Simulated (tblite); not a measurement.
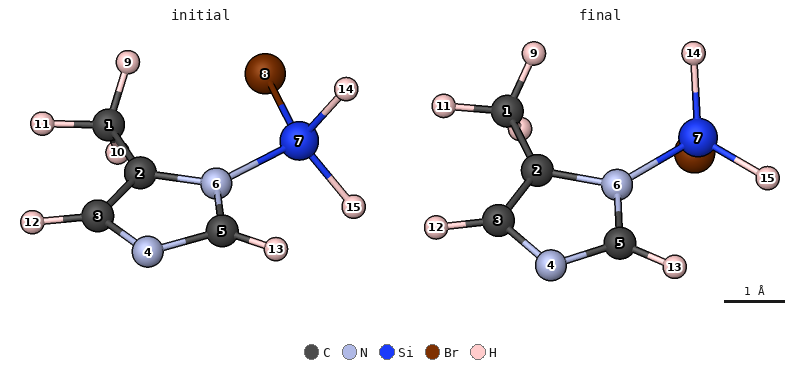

The structure of C$_{4}$H$_{7}$BrN$_{2}$Si before (left) and after (right) a relaxation, at one scale.

The picture is a ball-and-stick view, seen from a free direction.

Computed with GFN2-xTB geometry optimisation, gas phase (tblite). 

Describe what moved and what it gained.

Answer. The atom that moves furthest after the best rigid fit is Br8 (1.47 Å). By element the largest moves are Br 1.47 Å, H 1.25 Å, C 0.31 Å, N 0.28 Å, Si 0.06 Å. Near-neighbour distances that change, for instance: N4–C5 1.350 → 1.289 Å, N6–Si7 1.783 → 1.737 Å, C1–H11 1.130 → 1.087 Å, C3–H12 1.114 → 1.071 Å. Bond angles that change, for instance: H14–Si7–H15 104.0° → 116.7°, N4–C5–N6 106.0° → 113.0°, C2–N6–C5 111.5° → 104.9°. Among other motions, torsion angles change about N6–Si7 by about 55°. Over 117 geometry steps the energy falls by 0.678 eV.

Cost: the GFN2-xTB geometry optimisation behind this (15 atoms in its input) took 1 s (wall time) on one thread of Arm Neoverse V1, with a peak memory of 0.18 GiB. The host was shared, so the time is rough.
